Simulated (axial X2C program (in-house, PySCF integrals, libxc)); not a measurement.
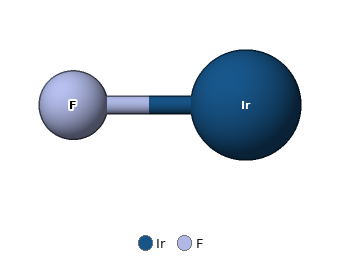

**Figure 1.** The molecule at the reference distance of 1.815 Å.

**Relativistic diatomic calculation, with input and output: IrF⁺**

IrF⁺, single determinant with Ω = 7/2 (not the lowest found). The distance is the PBE0 minimum at charge 1. Computed at this level: expectation values, HF and Kohn-Sham, two-component X2C with atomic mean-field Coulomb and Gaunt terms, Ir dyall-cv3z, F dyall-av3z (cores contracted) (axial X2C program (in-house, PySCF integrals, libxc)).

**The input**
```
{"zs": [77, 9], "q": 1, "bas": ["dyall-cv3z", "dyall-av3z"], "r0": 1.86, "levels": ["PBE0", "HF", "PBE50", "TPSSh", "BHandHLYP"], "nst": 3}
```

The line is the task of a batch: nuclear charges, charge, bases, the levels to run, a first guess of the distance and further settings. This report covers the levels named above. The log is that of the reference distance.

Launched within a batch (the task file carries these settings):
```bash
python <driver script> task.json out
```

**Log**
```
two-component X2C + atomic mean field  PBE0
basis functions 232  fitting functions 1155  grid points 5077
iter        total energy     max residual
   1     -17922.516853596     2.93e+01
   2     -17929.623162951     6.90e-02
   3     -17929.004591163     2.23e-01
   4     -17929.680819937     4.57e-02
   5     -17929.743361248     1.02e-02
   6     -17929.743706834     3.49e-03
   7     -17929.743985100     1.01e-03
   8     -17929.744010624     9.48e-05
   9     -17929.744013022     7.93e-05
  10     -17929.744013827     3.93e-05
  11     -17929.744014438     2.12e-05
  12     -17929.744014563     9.09e-06
  13     -17929.744014579     4.40e-06
  14     -17929.744014585     2.77e-06
  15     -17929.744014588     1.05e-06
  16     -17929.744014589     2.56e-07
converged
one-electron -24944.62861040  Coulomb 7191.85152480  exact exchange -89.28738633  xc functional -273.59008825  nuclear repulsion 202.04948053  atomic mean-field constant -16.13893494
```

**Expectation values by level of theory**

```tsv
quantity	PBE0	HF	PBE50	TPSSh	BHandHLYP
effective field for an electron dipole moment (GV/cm)	15.5	12.6	13.0	13.5	13.2
field gradient at the first nucleus (a.u.)	0.559	−4.39	−1.26	1.07	−0.856
field gradient at the second nucleus (a.u.)	1.47	1.54	1.58	1.34	1.64
A∥/gI, first nucleus (MHz)	−253	−598	−436	−1.29	−592
A∥/gI, second nucleus (MHz)	−12.6	−4.62	−8.80	−16.1	−5.65
```

Each column comes from one determinant with 3 or more unpaired spinors, which can mix states, in a basis with contracted cores. The levels disagree widely: A∥/gI at the first nucleus runs from −598 to −1.29 MHz, A∥/gI at the second nucleus runs from −16.1 to −4.62 MHz and the field gradient at the first nucleus runs from −4.39 to 1.07 a.u. They may not all have settled in the same state, and these values aren't reliable properties of the molecule.

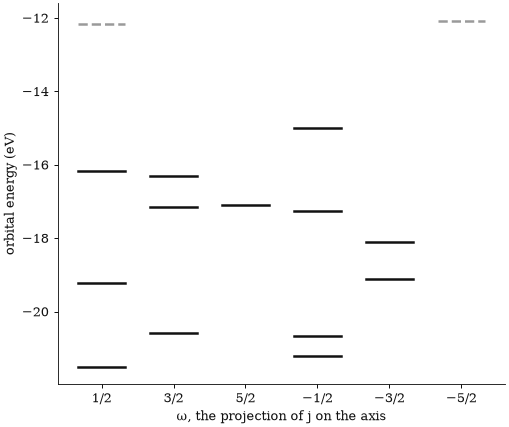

**Figure 2.** Orbital energies (PBE0) near the frontier at 1.81 Å, filled (solid) and empty (dashed). The highest filled spinor (−1/2; 54 % Ir d, 28 % Ir s) lies at −15.00 eV, the lowest empty one (1/2; 59 % Ir d, 21 % Ir s) at −12.18 eV.

**Summary**

| quantity | value |
| --- | --- |
| outcome | converged; the levels of theory disagree widely |
| hardware | 1 thread of AMD EPYC (Zen 5), 16 GiB of memory available, shared host |
| wall time | 3.6 s |
| peak memory | 0.44 GiB |
